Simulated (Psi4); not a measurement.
# C2H5N (ethanimine): MP3/6-311+G(d,p)

What is the vertical ionisation energy of C2H5N (ethanimine) at MP3/6-311+G**? 

The calculation is run with Psi4 1.11.

1 further run of the same task is left out (set aside as unsound or not needed).

### 1 The system as given

The species is C2H5N (8 atoms), meant as a singlet with charge 0. SMILES: `[H]/N=C\C`. The shape is that of a PBE0-D4/def2-TZVP optimisation.

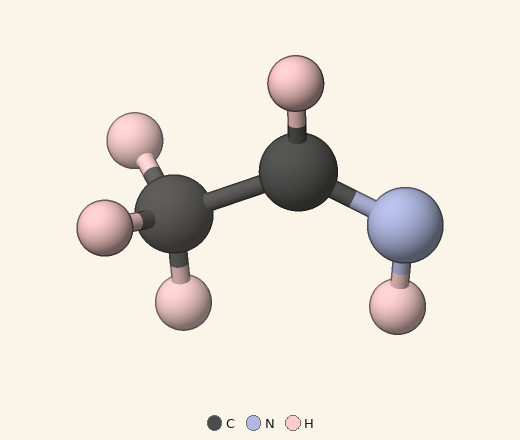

Viewed from a chosen angle; carbon dark grey, nitrogen light blue, hydrogen pink.

### 2 A single-point energy at MP3/6-311+G(d,p)

File c2h5n.py:

```python
import psi4

psi4.set_memory(1600000000)
psi4.set_num_threads(1)
psi4.core.set_output_file('output.dat', False)

m = psi4.geometry("""
C     -0.471200     0.591900    -0.316000
C      0.663100    -0.171000     0.284300
N      0.697800    -1.395000     0.593600
H     -0.168400     1.032800    -1.270700
H     -1.342300    -0.045400    -0.480200
H     -0.756700     1.422800     0.336400
H      1.571900     0.409700     0.476500
H     -0.194200    -1.845700     0.376100
symmetry c1
""")

psi4.set_options({
    'basis': '6-311+G**',
    'puream': True,
    'e_convergence': 1e-09,
    'd_convergence': 1e-08,
    'scf_type': 'pk',
    'num_frozen_docc': 3,
    'mp_type': 'conv',
})

e = psi4.energy("mp3")
print(f'mp3 energy: {e:.10f} Eh')
```

Started as:

```sh
$ python c2h5n.py
```

output.dat:

```text
[...]
  Running in c1 symmetry.
[...]
  Nuclear repulsion =   71.159683989324563
[...]
  Multiplicity = 1
[...]
  Nalpha       = 12
  Nbeta        = 12
[...]
    Number of basis functions: 96
[...]
   @RHF iter   1:  -132.98333965114136   -6.38763e-01   4.95587e-03 DIIS/ADIIS
[...]
   @RHF iter  12:  -133.11238960372319   -7.10543e-12   3.97119e-09 DIIS
[...]
    Orbital Energies [Eh]
    ---------------------
    Doubly Occupied:
       1A    -15.550670     2A    -11.284953     3A    -11.240952
       4A     -1.215795     5A     -1.000023     6A     -0.803550
       7A     -0.639981     8A     -0.627075     9A     -0.591781
      10A     -0.541857    11A     -0.430980    12A     -0.420169
[...]
  @RHF Final Energy:  -133.11238960372319
   => Energetics <=
    Nuclear Repulsion Energy =             71.1596839893245630
    One-Electron Energy =                -319.8485775271066132
    Two-Electron Energy =                 115.5765039340588771
    Total Energy =                       -133.1123896037231873
[...]
 Multipole Moments:
 ------------------------------------------------------------------------------------
     Multipole            Electronic (a.u.)      Nuclear  (a.u.)        Total (a.u.)
 ------------------------------------------------------------------------------------
 L = 1.  Multiply by 2.5417464519 to convert [e a0] to [Debye]
 Dipole X            :          1.3691376           -2.0525805           -0.6834429
 Dipole Y            :         -1.6003628            2.3867711            0.7864082
 Dipole Z            :          0.8892256           -1.3301061           -0.4408804
 Magnitude           :                                                    1.1313300
[...]
	SCS-MP2 Total Energy (a.u.)        :  -133.58140247896966
	SOS-MP2 Total Energy (a.u.)        :  -133.58014586057840
[...]
	SOS-PI-MP2 Total Energy (a.u.)     :  -133.61612711110573
[...]
	MP2 Total Energy (a.u.)            :  -133.58391571575208
[...]
	SCS-MP3 Total Energy (a.u.)        :  -133.58756195243188
[...]
	MP3 Total Energy (a.u.)            :  -133.60855360960096
[...]
```

On the terminal:

```text
mp3 energy: -133.6085536096 Eh
```

Wall time 8.7 s (1 thread of Intel Xeon 6975P-C (Granite Rapids), shared host); peak memory 0.93 GiB.

### 3 The doublet cation at the same level

File job.inp:

```
memory 1600 MB

molecule m {
  1 2
  C     -0.89043895     1.11852889    -0.59715346
  C      1.25307739    -0.32314317     0.53724914
  N      1.31865089    -2.63616794     1.12174143
  H     -0.31822988     1.95170914    -2.40127499
  H     -2.53657938    -0.08579357    -0.90744649
  H     -1.42995576     2.68870233     0.63570387
  H      2.97046050     0.77422079     0.90045450
  H     -0.36698481    -3.48786751     0.71072600
  units bohr
  symmetry c1
}

set {
  basis           6-311+G**
  reference       uhf
  puream          true
  e_convergence   1e-09
  d_convergence   1e-08
  scf_type        pk
  num_frozen_docc 3
  maxiter         200
  mp_type         conv
}

result, w = energy('mp3', return_wfn=True)
```

Started as:

```sh
$ psi4 -i job.inp -o job.out -n 1
```

job.out:

```text
[...]
  Running in c1 symmetry.
[...]
  Nuclear repulsion =   71.159684048184786
[...]
  Multiplicity = 2
[...]
  Nalpha       = 12
  Nbeta        = 11
[...]
    Number of basis functions: 96
[...]
   @UHF iter   1:  -132.67759439668109   -3.33018e-01   3.38858e-03 ADIIS/DIIS
[...]
   @UHF iter  17:  -132.78548279958306   -1.57172e-11   8.87628e-09 DIIS
[...]
   @S^2 Observed:                8.307678908E-01
[...]
    Orbital Energies [Eh]
    ---------------------
    Alpha Occupied:
       1A    -15.954233     2A    -11.585538     3A    -11.472113
       4A     -1.587102     5A     -1.259797     6A     -1.111217
       7A     -0.987287     8A     -0.937752     9A     -0.849395
      10A     -0.795527    11A     -0.774539    12A     -0.770301
    Alpha Virtual:
      13A     -0.123253    14A     -0.094684    15A     -0.071209
      16A     -0.056046    17A     -0.045825    18A     -0.017543
      19A     -0.013233    20A     -0.002754    21A      0.009161
      22A      0.034620    23A      0.036747    24A      0.052307
      25A      0.097427    26A      0.105252    27A      0.122067
[...]
  @UHF Final Energy:  -132.78548279958306
   => Energetics <=
    Nuclear Repulsion Energy =             71.1596840481847863
    One-Electron Energy =                -312.9349300362385975
    Two-Electron Energy =                 108.9897631884707465
    Total Energy =                       -132.7854827995830647
  UHF NO Occupations:
  HONO-2 :   10  A 1.9974325
  HONO-1 :   11  A 1.9635948
[...]
 Multipole Moments:
 ------------------------------------------------------------------------------------
     Multipole            Electronic (a.u.)      Nuclear  (a.u.)        Total (a.u.)
 ------------------------------------------------------------------------------------
 L = 1.  Multiply by 2.5417464519 to convert [e a0] to [Debye]
 Dipole X            :          1.9827598           -2.0525805           -0.0698206
 Dipole Y            :         -2.4881042            2.3867711           -0.1013331
 Dipole Z            :          1.3290567           -1.3301061           -0.0010493
 Magnitude           :                                                    0.1230627
[...]
	SCS-MP2 Total Energy (a.u.)        :  -133.20229552886579
	SOS-MP2 Total Energy (a.u.)        :  -133.20139451067178
[...]
	SOS-PI-MP2 Total Energy (a.u.)     :  -133.23338771921706
[...]
	MP2 Total Energy (a.u.)            :  -133.20409756525382
[...]
	SCS-MP3 Total Energy (a.u.)        :  -133.21014945324748
[...]
	MP3 Total Energy (a.u.)            :  -133.23551326278056
[...]
```

Run time: 17 s. Hardware: 1 thread of Intel Xeon 6975P-C (Granite Rapids), shared host; peak memory 1 GiB.

### 4 Summary of results

Level: MP3/6-311+G**, 3 core orbitals frozen.

| quantity | value |
| --- | --- |
| singlet C2H5N: total energy | -133.60855 Eh |
| singlet C2H5N: HOMO energy (Hartree–Fock orbitals) | -11.43 eV |
| singlet C2H5N: LUMO energy (Hartree–Fock orbitals) | 1.85 eV |
| singlet C2H5N: HOMO–LUMO gap (Hartree–Fock orbitals) | 13.28 eV |
| singlet C2H5N: correlation energy (3 core orbitals frozen) | -496.2 mEh |
| doublet cation: total energy | -133.23551 Eh |
| doublet cation: HOMO energy (Hartree–Fock orbitals) (highest over α and β) | -19.55 eV |
| doublet cation: LUMO energy (Hartree–Fock orbitals) (lowest over α and β) | -6.67 eV |
| doublet cation: correlation energy (3 core orbitals frozen) | -450.0 mEh |
| doublet cation: ⟨S²⟩ of the reference determinant | 0.831 |
| vertical ionisation energy (to the doublet cation) | 10.151 eV |

Removing an electron at fixed nuclei costs 10.15 eV (979 kJ/mol).
